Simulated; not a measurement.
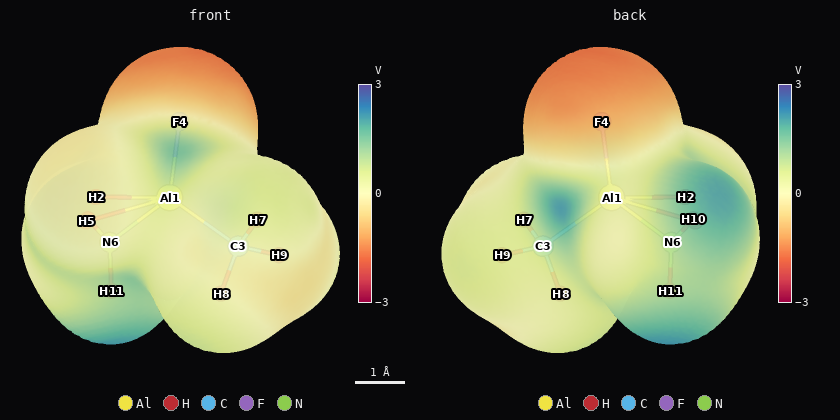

The picture shows: CH₇AlFN. The electrostatic potential painted on the density surface at 0.002 e/bohr³, seen from the front and from behind; the colour scale runs from red (negative) to blue (positive).

A transition-state structure; geometry: PBE0-D4/def2-TZVP.

Computed with RKS PBE0-D4/def2-TZVPP.

```xyz
11

Al   -0.5984   -0.0832   -0.1452
H    -0.8209    1.5197    0.6650
C     0.6889    0.0397   -1.5876
F    -2.1251   -0.6959   -0.3564
H    -0.4194    0.8881    1.3486
N     0.0112   -0.4130    1.6099
H     0.2808    0.5815   -2.4454
H     1.6010    0.5576   -1.2760
H     0.9794   -0.9546   -1.9422
H    -0.5803   -0.8894    2.2776
H     0.9827   -0.5506    1.8516
```

> Where is the surface potential most negative and most positive?

The most negative region (about −1.6 V) lies over F4, the most positive (about +2.1 V) over Al1 and H11.

Timing: the PBE0-D4/def2-TZVPP run behind this (11 atoms in its input) needed 2.2 s of wall time on 4 threads of Intel Xeon at 2.7 GHz. The host was shared with other jobs. The program was a development build.
